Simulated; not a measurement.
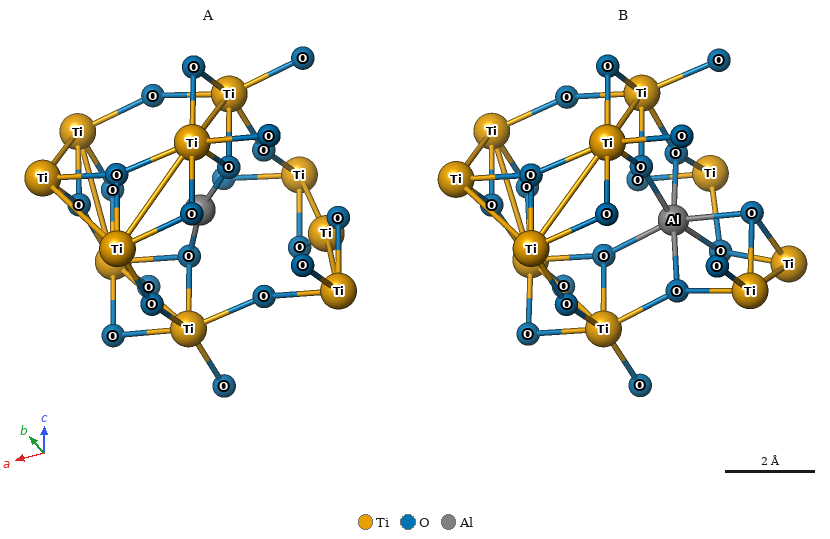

Two geometries of a defect cell of composition Ti36O72Al, drawn at one scale. One is the start of a relaxation, the other its converged end. The picture is a ball-and-stick view of the atoms within 4.2 Å of the atom that moves most (axes of the cell of the calculation (origin shifted)), seen from a free direction.

Level of theory: DFT, PBEsol, PAW, plane waves. Set-up: plane-wave cutoff 420 eV; k-point mesh 1 × 1 × 1; mesh shifted by (0.25, 0.25, 0.25); collinear spin; atoms relaxed in a fixed cell; force threshold 0.03 eV/Å; at most 80 steps.

Which geometry has the lower energy?

Structure B is the relaxed one. The atoms of the start lie slightly off their symmetric places, so part of the fall in energy undoes that. The largest move is that of the Al atom, 1.39 Å along [−1 −1 0]. By element the largest moves are Al 1.39 Å, Ti 1.28 Å, O 0.33 Å. The cell stays as it was. Near-neighbour distances that change, for instance: Al–O 3.206 → 1.994 Å, Al–O 3.169 → 1.959 Å, Ti–Ti 2.714 → 3.538 Å, Al–O 2.513 → 1.911 Å. New bonds form, among them: Al–O (2.47 → 1.89 Å), Al–O (2.51 → 1.91 Å), Al–O (3.17 → 1.96 Å), Al–O (3.21 → 1.99 Å). Bond angles that change, for instance: O–Al–O 162.7° → 97.8°, Ti–O–Al 119.9° → 156.0°, Ti–O–Al 118.8° → 154.8°. After 14 geometry steps the energy has fallen by 20.496 eV per cell of the calculation. Largest force component: 22 eV/Å at the start, 0.013 eV/Å at the end.

Timing: the PBEsol relaxation behind this (109 atoms in its input) needed 25 s of wall time on one NVIDIA GB200 GPU, with 8 threads of Arm Neoverse V2. Launch command: `dft run in.yaml --threads 8 --pin off --max-ram 118750MiB --runs-dir r --events-out ev --progress --plain --backend cuda --devices 0, --max-vram 170GiB`. The host was shared, and the program was a development build.
